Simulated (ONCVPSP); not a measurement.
## Run report: Ge, pseudopotential generation

Germanium (Ge, Z = 32), core [Ar], reference valence 3d10 4s2 4p2, valence charge 14. Computed at this level: ONCV potential, PBE, fully relativistic, made with ONCVPSP 4.0.1.

## The input
```
# ATOM AND REFERENCE CONFIGURATION
# atsym  z   nc   nv     iexc    psfile
  Ge 32.00    5    3        4      upf
#
#   n    l    f
    1    0    2.00
    2    0    2.00
    2    1    6.00
    3    0    2.00
    3    1    6.00
    3    2   10.00
    4    0    2.00
    4    1    2.00
#
# PSEUDOPOTENTIAL AND OPTIMIZATION
# lmax
    2
#
#   l,   rc,      ep,       ncon, nbas, qcut
    0    1.35    0.00    3    7    5.50
    1    1.70    0.00    5    8    4.50
    2    1.35    0.00    4    8    9.50
#
# LOCAL POTENTIAL
# lloc, lpopt,  rc(5),   dvloc0
    0    5    1.35    0.00
#
# VANDERBILT-KLEINMAN-BYLANDER PROJECTORs
# l, nproj, debl
    0    0    2.30
    1    2    3.40
    2    2    3.40
#
# MODEL CORE CHARGE
# icmod, fcfact, rcfact
    2    0.35    0.65
#
# LOG DERIVATIVE ANALYSIS
# epsh1, epsh2, depsh
   -3.00    5.00    0.02
#
# OUTPUT GRID
# rlmax, drl
    6.00    0.01
#
# TEST CONFIGURATIONS
# ncnf
    4
# nvcnf
#   n    l    f
    3
    3    2   10.00
    4    0    2.00
    4    1    1.00
#
    3
    3    2   10.00
    4    0    2.00
    4    1    0.00
#
    3
    3    2   10.00
    4    0    1.00
    4    1    0.00
#
    3
    3    2   10.00
    4    0    0.00
    4    1    4.00
#
```

Hardware: 1 CPU thread, shared host.

Launched with:
```bash
oncvpspr.x < Ge.dat > Ge.out
```

## Output (extracts)
```
ONCVPSP  (Optimized Norm-Conservinng Vanderbilt PSeudopotential)
relativistic version 4.0.1

#   n    l    f        energy (Ha)
    1    0    2.00    -4.0269500D+02
    2    0    2.00    -5.0391846D+01
    2    1    6.00    -4.3650050D+01    -4.4821355D+01
    3    0    2.00    -6.1898487D+00
    3    1    6.00    -4.1964749D+00    -4.3536227D+00
    3    2   10.00    -1.0682496D+00    -1.0897421D+00
    4    0    2.00    -4.3103540D-01
    4    1    2.00    -1.4091851D-01    -1.4778072D-01

Reference configufation results
  iterations    24
  all-electron total energy (Ha)   -2.09893258D+03

Begin loop to  construct optimized pseudo wave functions
and semi-local pseudopoentials for all angular momenta

Calculating optimized projector #   1

 for l=   0

    Fraction of norm inside rc  0.150082
    Optimizing pswf for qcut=   5.49 a_B^-1,  ecut=  15.09 Ha
    Residual kinetic energy error=  3.27D-04 Ha

    Energy error per electron        Cutoff
         Ha          eV             Ha
         0.01000     0.27211        5.71
         0.00100     0.02721        8.60
         0.00010     0.00272       48.81
         0.00001     0.00027      138.67

   Wellstate for l =  1  n =  6 kap= -2
     eigenvalue =   3.2591
     asymptotic potential =   3.7591
     half-point radius =  3.2901

Calculating optimized projector #   1

 for l=   1

    Fraction of norm inside rc  0.142160
    Optimizing pswf for qcut=   4.50 a_B^-1,  ecut=  10.13 Ha
    Residual kinetic energy error=  6.76D-04 Ha

    Energy error per electron        Cutoff
         Ha          eV             Ha
         0.01000     0.27211        1.83
         0.00100     0.02721        7.17
         0.00010     0.00272       56.93
         0.00001     0.00027       68.33

Calculating optimized projector #   2

 for l=   1

    Fraction of norm inside rc  0.118594
    Optimizing pswf for qcut=   4.50 a_B^-1,  ecut=  10.13 Ha
    Residual kinetic energy error=  5.44D-02 Ha

    Energy error per electron        Cutoff
         Ha          eV             Ha
         0.01000     0.27211       60.97
         0.00100     0.02721       84.75
         0.00010     0.00272       94.85
         0.00001     0.00027      105.12

   Wellstate for l =  1  n =  6 kap=  1
     eigenvalue =   3.2522

Calculating optimized projector #   1

 for l=   1

    Fraction of norm inside rc  0.152718
    Optimizing pswf for qcut=   4.50 a_B^-1,  ecut=  10.13 Ha
    Residual kinetic energy error=  4.26D-04 Ha

    Energy error per electron        Cutoff
         Ha          eV             Ha
         0.01000     0.27211        1.92
         0.00100     0.02721        6.93
         0.00010     0.00272       53.62
         0.00001     0.00027       66.98

Calculating optimized projector #   2

 for l=   1

    Fraction of norm inside rc  0.119105
    Optimizing pswf for qcut=   4.50 a_B^-1,  ecut=  10.13 Ha
    Residual kinetic energy error=  4.07D-02 Ha

    Energy error per electron        Cutoff
         Ha          eV             Ha
         0.01000     0.27211       44.74
         0.00100     0.02721       83.60
         0.00010     0.00272       94.09
         0.00001     0.00027      104.15

   Wellstate for l =  2  n =  5 kap= -3
     eigenvalue =   2.3318
     asymptotic potential =   2.8318
     half-point radius =  3.0541

Calculating optimized projector #   1

 for l=   2

    Fraction of norm inside rc  0.925376
    Optimizing pswf for qcut=   9.51 a_B^-1,  ecut=  45.19 Ha
    Residual kinetic energy error=  1.72D-03 Ha

    Energy error per electron        Cutoff
         Ha          eV             Ha
         0.01000     0.27211       39.96
         0.00100     0.02721       56.83
         0.00010     0.00272      129.18
         0.00001     0.00027      177.36

Calculating optimized projector #   2

 for l=   2

    Fraction of norm inside rc  0.105264
    Optimizing pswf for qcut=   9.51 a_B^-1,  ecut=  45.19 Ha
    Residual kinetic energy error=  4.09D-03 Ha

    Energy error per electron        Cutoff
         Ha          eV             Ha
         0.01000     0.27211       41.58
         0.00100     0.02721       71.35
         0.00010     0.00272      159.00
         0.00001     0.00027      179.06

   Wellstate for l =  2  n =  5 kap=  2
     eigenvalue =   2.3103

Calculating optimized projector #   1

 for l=   2

    Fraction of norm inside rc  0.927620
    Optimizing pswf for qcut=   9.51 a_B^-1,  ecut=  45.19 Ha
    Residual kinetic energy error=  1.75D-03 Ha

    Energy error per electron        Cutoff
         Ha          eV             Ha
         0.01000     0.27211       40.01
         0.00100     0.02721       57.23
         0.00010     0.00272      129.36
         0.00001     0.00027      177.70

Calculating optimized projector #   2

 for l=   2

    Fraction of norm inside rc  0.106037
    Optimizing pswf for qcut=   9.51 a_B^-1,  ecut=  45.19 Ha
    Residual kinetic energy error=  4.18D-03 Ha

    Energy error per electron        Cutoff
         Ha          eV             Ha
         0.01000     0.27211       41.66
         0.00100     0.02721       71.93
         0.00010     0.00272      159.36
         0.00001     0.00027      179.32

Construct Vanderbilt / Kleinmman-Bylander projectors

B matrix Hermiticity error, ll=  1  kap= -2
   1   2   -1.5554D-04

  Orthonormal projector coefficients -2.2706E+01  5.8424E+00

B matrix Hermiticity error, ll=  1  kap=  1
   1   2   -1.5997D-04

  Orthonormal projector coefficients -1.5377E+01  6.8169E+00

B matrix Hermiticity error, ll=  2  kap= -3
   1   2   -4.2759D-04

  Orthonormal projector coefficients -2.2051E+01 -6.7316E+00

B matrix Hermiticity error, ll=  2  kap=  2
   1   2   -4.3188D-04

  Orthonormal projector coefficients -2.2108E+01 -6.7738E+00

 Orthonormal scalar projector coefficients, l =  1
 -2.0126E+01  6.0218E+00  1.2128E-02 -3.5125E-03

 Orthonormal spin-orbit projector coefficients, l =  1
 -6.2011E+00  6.6115E-01  7.3112E-02 -6.8896E-02

 Orthonormal scalar projector coefficients, l =  2
 -2.2074E+01 -6.7485E+00 -1.0594E-05 -1.2164E-07

 Orthonormal spin-orbit projector coefficients, l =  2
  2.9151E-02  1.2981E-02 -2.3632E-03 -9.5405E-05

Model core correction analysis
  based on d2Exc/dn_idn_j

d2excae - all-electron derivatives

   -2.799783D-02   -4.854108D-03   -2.185079D-03
   -4.853878D-03   -2.609130D-02   -1.975612D-02
   -2.185015D-03   -1.975584D-02   -2.085291D-02

d2excps - pseudofunction derivatives with no core correction

   -4.831893D-02   -6.447263D-03   -2.684794D-03
   -6.446707D-03   -3.252860D-02   -2.473747D-02
   -2.684616D-03   -2.473652D-02   -2.635419D-02

rms 2nd derivative error    7.744860E-03

amplitude prefactor, scale prefactor
    0.8940    1.9995

d2excps - pseudofunction derivatives with core correction

   -3.871872D-02   -5.911547D-03   -2.518893D-03
   -5.911173D-03   -3.179989D-02   -2.443112D-02
   -2.518734D-03   -2.442957D-02   -2.621506D-02

rms 2nd derivative error    4.971435E-03

Pseudoatom total energy  -86.202037

Diagnostic tests using Vanderbilt-Kleinman-Bylander pseudopotentials
  relativistic with J = L +/- 1/2 projectors

   l  kap   rcore       rmatch      e in        delta e    norm test   slope test

   0  -1   1.3570048   1.3982064  -0.4310354  -0.0000330   0.9999519   1.0001301

   1  -2   1.7033529   1.7550704  -0.1409185  -0.0000004   0.9999992   0.9999948
   1   1   1.7033529   1.7550704  -0.1477807   0.0000054   1.0000235   1.0000245
   1  -2   1.7033529   1.7550704   3.2590815   0.0000132   1.0018396   1.0018396
   1   1   1.7033529   1.7550704   3.2474664   0.0000010   1.0000777   1.0000777

   2  -3   1.3570048   1.3982064  -1.0682496   0.0000101   1.0002683   1.0003053
   2   2   1.3570048   1.3982064  -1.0897421   0.0000150   1.0002837   1.0002911
   2  -3   1.3570048   1.3982064   2.3317504   0.0002331   1.0001042   1.0001042
   2   2   1.3570048   1.3982064   2.3289171   0.0002433   1.0001040   1.0001040

Diagnostic tests using Vanderbilt-Kleinman-Bylander pseudopotentials
  relativistic with scalar and spin-orbit non-local projectors

   l  kap   rcore       rmatch      e in        delta e    norm test   slope test

   0  -1   1.3570048   1.3982064  -0.4310354  -0.0000330   0.9999519   1.0001301

   1  -2   1.7033529   1.7550704  -0.1409185   0.0001177   1.0004120   0.9988827
   1   1   1.7033529   1.7550704  -0.1477807   0.0001335   1.0004374   0.9987353
   1  -2   1.7033529   1.7550704   3.2590815   0.0004170   1.0004683   1.0004683
   1   1   1.7033529   1.7550704   3.2474664   0.0004987   1.0004321   1.0004321

   2  -3   1.3570048   1.3982064  -1.0682496   0.0000108   1.0002690   1.0003064
   2   2   1.3570048   1.3982064  -1.0897421   0.0000157   1.0002844   1.0002922
   2  -3   1.3570048   1.3982064   2.3317504   0.0002361   1.0001038   1.0001038
   2   2   1.3570048   1.3982064   2.3289171   0.0002463   1.0001037   1.0001037

Ghost test for J = L + 1/2

 Testing for bound ghosts
   n   l    E NL Schr. Eq   E Basis Diag.   E Cutoff

   2   1       -0.140919       -0.105102    103.42

   3   2       -1.068240       -1.068038    187.70

 Testing for highly-localized positive-energy ghosts
       l    <radius>/rc     E Basis Diag.   E Cutoff

       1        0.381951        2.984387    103.42  WARNING - GHOST(+)

Ghost test for J = L - 1/2

 Testing for bound ghosts
   n   l    E NL Schr. Eq   E Basis Diag.   E Cutoff

   2   1       -0.147775       -0.114367    103.42

   3   2       -1.089727       -1.089534    187.70

 Testing for highly-localized positive-energy ghosts
       l    <radius>/rc     E Basis Diag.   E Cutoff

Test configuration 0

   n   l kap    f        eae           eps        diff
   1   0  -1  2.0000 -402.69500252
   2   0  -1  2.0000  -50.39184599
   2   1  -2  4.0000  -43.65005038
   2   1   1  2.0000  -44.82135545
   3   0  -1  2.0000   -6.18984873
   3   1  -2  4.0000   -4.19647487
   3   1   1  2.0000   -4.35362269
   3   2  -3  6.0000   -1.06824963   -1.06823951    1.01E-05
   3   2   2  4.0000   -1.08974208   -1.08972712    1.50E-05
   4   0  -1  2.0000   -0.43103540   -0.43106841   -3.30E-05
   4   1  -2  1.3333   -0.14091851   -0.14091892   -4.11E-07
   4   1   1  0.6667   -0.14778072   -0.14777534    5.38E-06

    Total energies and differences
      AE_ref= -2.09893258E+03  AE_tst= -2.09893258E+03  dif=  0.00E+00
      PS_ref= -8.62020372E+01  PS_tst= -8.62020372E+01  dif= -4.77E-10
      PSP excitation error=  4.77E-10

Test configuration 1

   n   l kap    f        eae           eps        diff
   1   0  -1  2.0000 -403.02989821
   2   0  -1  2.0000  -50.72401824
   2   1  -2  4.0000  -43.98255626
   2   1   1  2.0000  -45.15390566
   3   0  -1  2.0000   -6.52154486
   3   1  -2  4.0000   -4.52820192
   3   1   1  2.0000   -4.68534547
   3   2  -3  6.0000   -1.39927099   -1.39799456    1.28E-03
   3   2   2  4.0000   -1.42079367   -1.41950526    1.29E-03
   4   0  -1  2.0000   -0.72969703   -0.72968510    1.19E-05
   4   1  -2  0.6667   -0.41020880   -0.41018514    2.37E-05
   4   1   1  0.3333   -0.41916275   -0.41912696    3.58E-05

    Total energies and differences
      AE_ref= -2.09893258E+03  AE_tst= -2.09865893E+03  dif=  2.74E-01
      PS_ref= -8.62020372E+01  PS_tst= -8.59283992E+01  dif=  2.74E-01
      PSP excitation error=  1.35E-05

Test configuration 2

   n   l kap    f        eae           eps        diff
   1   0  -1  2.0000 -403.43890911
   2   0  -1  2.0000  -51.12672019
   2   1  -2  4.0000  -44.38598360
   2   1   1  2.0000  -45.55743236
   3   0  -1  2.0000   -6.92308166
   3   1  -2  4.0000   -4.92969802
   3   1   1  2.0000   -5.08685482
   3   2  -3  6.0000   -1.79891285   -1.79538316    3.53E-03
   3   2   2  4.0000   -1.82050702   -1.81695177    3.56E-03
   4   0  -1  2.0000   -1.07478397   -1.07474593    3.80E-05
   4   1  -2  0.0000   -0.72415412   -0.72415412    0.00E+00
   4   1   1  0.0000   -0.73539705   -0.73539705    0.00E+00

    Total energies and differences
      AE_ref= -2.09893258E+03  AE_tst= -2.09809143E+03  dif=  8.41E-01
      PS_ref= -8.62020372E+01  PS_tst= -8.53609529E+01  dif=  8.41E-01
      PSP excitation error=  6.60E-05

Test configuration 3

   n   l kap    f        eae           eps        diff
   1   0  -1  2.0000 -403.96842999
   2   0  -1  2.0000  -51.64325114
   2   1  -2  4.0000  -44.90355644
   2   1   1  2.0000  -46.07517394
   3   0  -1  2.0000   -7.43962006
   3   1  -2  4.0000   -5.44570828
   3   1   1  2.0000   -5.60294639
   3   2  -3  6.0000   -2.30964673   -2.30455353    5.09E-03
   3   2   2  4.0000   -2.33141579   -2.32629179    5.12E-03
   4   0  -1  1.0000   -1.48653420   -1.48709157   -5.57E-04
   4   1  -2  0.0000   -1.10028663   -1.10028663    0.00E+00
   4   1   1  0.0000   -1.11433463   -1.11433463    0.00E+00

    Total energies and differences
      AE_ref= -2.09893258E+03  AE_tst= -2.09681287E+03  dif=  2.12E+00
      PS_ref= -8.62020372E+01  PS_tst= -8.40822104E+01  dif=  2.12E+00
      PSP excitation error= -1.12E-04

Test configuration 4

   n   l kap    f        eae           eps        diff
   1   0  -1  2.0000 -402.82401304
   2   0  -1  2.0000  -50.51521470
   2   1  -2  4.0000  -43.77340753
   2   1   1  2.0000  -44.94474749
   3   0  -1  2.0000   -6.31723369
   3   1  -2  4.0000   -4.32345683
   3   1   1  2.0000   -4.48061480
   3   2  -3  6.0000   -1.19151236   -1.19273106   -1.22E-03
   3   2   2  4.0000   -1.21311478   -1.21435039   -1.24E-03
   4   0  -1  0.0000   -0.49766634   -0.49766634    0.00E+00
   4   1  -2  2.6667   -0.18865980   -0.18863326    2.65E-05
   4   1   1  1.3333   -0.19676909   -0.19674220    2.69E-05

    Total energies and differences
      AE_ref= -2.09893258E+03  AE_tst= -2.09833766E+03  dif=  5.95E-01
      PS_ref= -8.62020372E+01  PS_tst= -8.56068841E+01  dif=  5.95E-01
      PSP excitation error= -2.27E-04
```

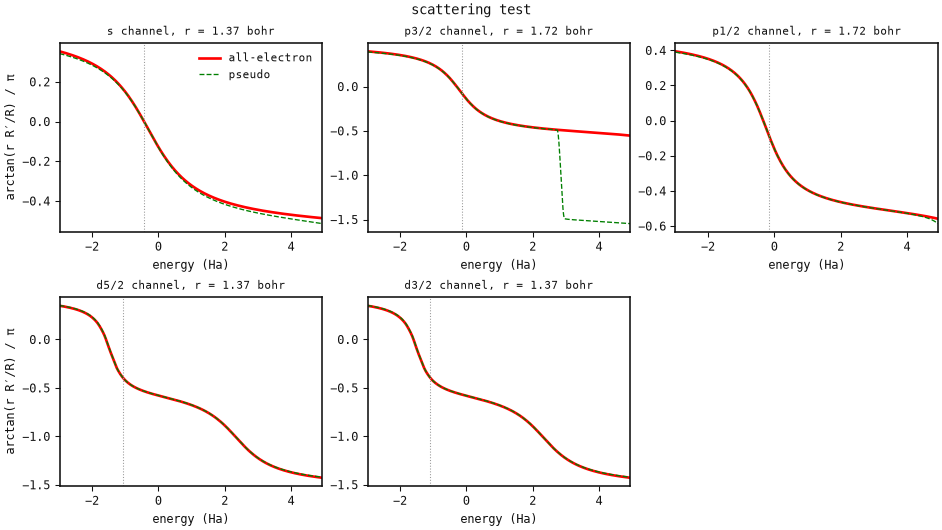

**Figure 1.** Unwrapped phase arctan(r R′/R) in units of π against energy, all-electron (solid) and pseudo (dashed); the pseudo phase is matched to the all-electron one at the reference energy. Here R(r) is the radial function. A near-vertical step is a level narrower than the spacing of the points behind the curves. The dotted line marks the reference energy of the channel. Not drawn: f7/2: not judged; f5/2: not judged.

- Range over which the phases agree within 0.05 rad: s: up to about 2.9 Ha; p3/2: up to about 2.9 Ha; p1/2: up to about 4.8 Ha; d5/2: over the whole range drawn; d3/2: over the whole range drawn.
- Ghost states: Going away from the reference energies, the phases part by more than π/2 in: p3/2 at about 2.9 Ha (above its reference energy, pseudo phase lower, at the flagged ghost). Such a step is either a state that only one of the two atoms has or an ordinary level shifted in energy. The separate test gives: no bound ghost flagged; GHOST(+) flagged for p3/2 at 81.2 eV.

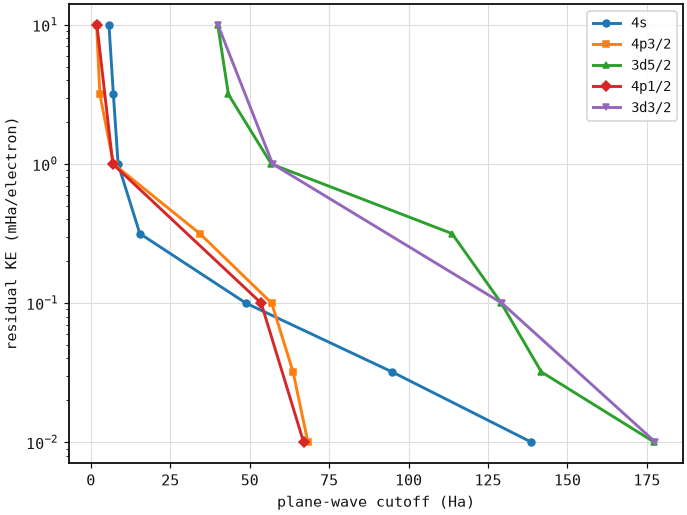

**Figure 2.** Residual kinetic energy of the pseudo-waves (the first of each channel, and further valence shells) beyond the plane-wave cutoff, as the generator prints it.

- Cutoffs for 1 mHa per electron: 3d3/2: 57 Ha; 3d5/2: 57 Ha; 4s: 8.6 Ha; 4p3/2: 7.2 Ha; 4p1/2: 6.9 Ha.
- Cutoffs for the occupied states: 57 Ha for 1 mHa and 129 Ha for 0.1 mHa per electron. The first is set by 3d3/2.

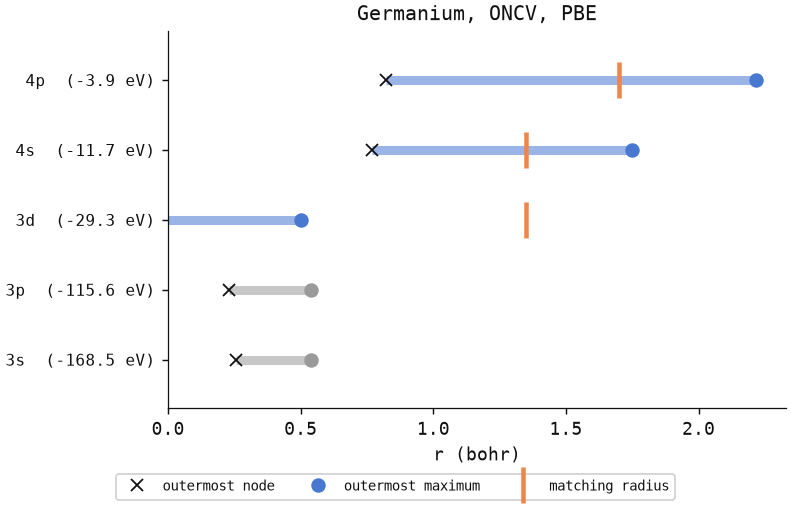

**Figure 3.** Outer shells of the all-electron reference atom: each bar runs from the outermost node (or the nucleus) to the outermost maximum of u(r); the tick is the radius chosen for the pseudo-wave. Shells without a tick have no pseudo-wave of their own. Levels, nodes and maxima are from ld1.x, scalar-relativistic.

- Radii against the shells: 3d: 1.35 bohr, outside the maximum; 4s: 1.35 bohr, between node and maximum; 4p: 1.70 bohr, between node and maximum.

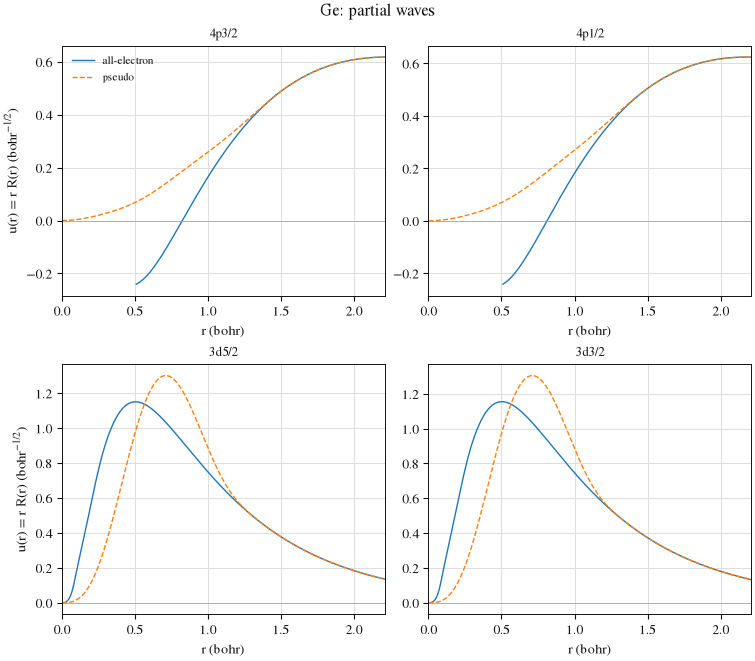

**Figure 4.** Pseudo-waves (dashed) against the all-electron radial functions (solid). The innermost oscillations of some all-electron curves aren't drawn. Reference configuration 3d10 4s2 4p2.

- Matching radii: 4p3/2 at 1.70 bohr; 4p1/2 at 1.70 bohr; 3d5/2 at 1.35 bohr; 3d3/2 at 1.35 bohr. The curves merge smoothly, so the plot gives these only roughly.
- Nodes of the pseudo-waves: 4p3/2 has no node; 4p1/2 has no node; 3d5/2 has no node; 3d3/2 has no node.

## Results in brief

- outcome: generated, with a spurious state above the valence levels
- cutoffs needed: 57 Ha and 129 Ha (the cutoffs at which the residual kinetic energy of the hardest occupied pseudo-wave falls to 1 and 0.1 mHa per electron)
- ghost test: no bound ghost flagged; GHOST(+) flagged for p3/2 at 81.2 eV
- largest excitation error: -6.2 meV (all-electron minus pseudo) for 3d10 4s0 4p4, out of 4 test configurations
- rms error of d²Exc/dni dnj: 7.74 mHa without and 4.97 mHa with the model core
- clearest signs, in the scattering phases, of states that the all-electron atom lacks: p3/2 near 3.0 Ha
- range over which the phases arctan(r R′/R) at the test radius agree within 0.05 rad (a looser test near the poles than one of phase shifts): s: up to about 2.9 Ha; p3/2: up to about 2.9 Ha; p1/2: up to about 4.8 Ha; d5/2: over the whole range computed; d3/2: over the whole range computed; f7/2: not judged, local potential alone; f5/2: not judged, local potential alone
- wall time: 5.2 s

## Notes

The scattering phases show a p3/2 state near 3.0 Ha, 3.1 Ha above the channel's reference energy, that the all-electron atom lacks; it spoils states at that energy.
